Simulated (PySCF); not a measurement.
```xyz
17
charge 0, multiplicity 1
C     2.3859   -1.2841   -0.0693
C     1.3755   -0.3663    0.7435
C     0.1051   -0.2275   -0.0833
C    -1.2202    0.3355    0.5208
C    -2.3491    0.3549   -0.5400
F    -1.4870   -0.3241    1.6876
H     2.5690   -2.1536    0.5678
H     1.9412   -1.6824   -0.9068
H     3.2072   -0.6237   -0.1982
H     1.2133   -0.8293    1.7533
H     1.8045    0.5950    0.9292
H     0.3165    0.3546   -0.9497
H    -0.1116   -1.1418   -0.4782
H    -0.9602    1.3924    0.8156
H    -2.0310    0.7298   -1.5164
H    -3.1870    0.8622   -0.0430
H    -2.6149   -0.6855   -0.4831
```

Geometry: a frame of a GFN2-xTB molecular-dynamics simulation, not a minimum.

What structure does this define?

Formula C5H11F. SMILES: `CCC[C@@H](C)F`. It has no ring. Among its groups: C–F bond. Coordination: 5 C tetrahedral.

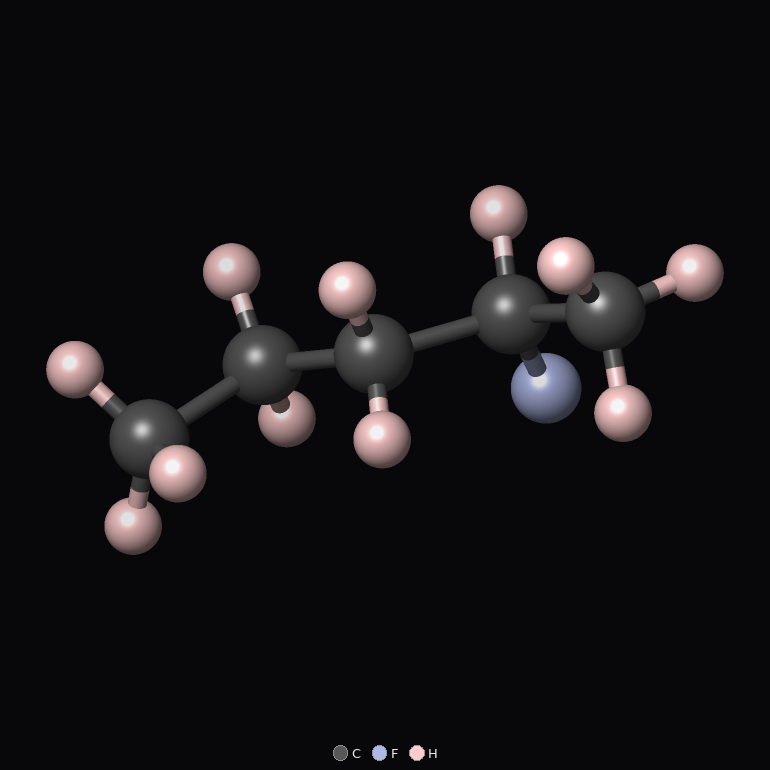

Run time: the PBE0/pcSseg-1 NMR shielding run behind this (17 atoms in its input) took 47 s on one thread (processor not recorded).
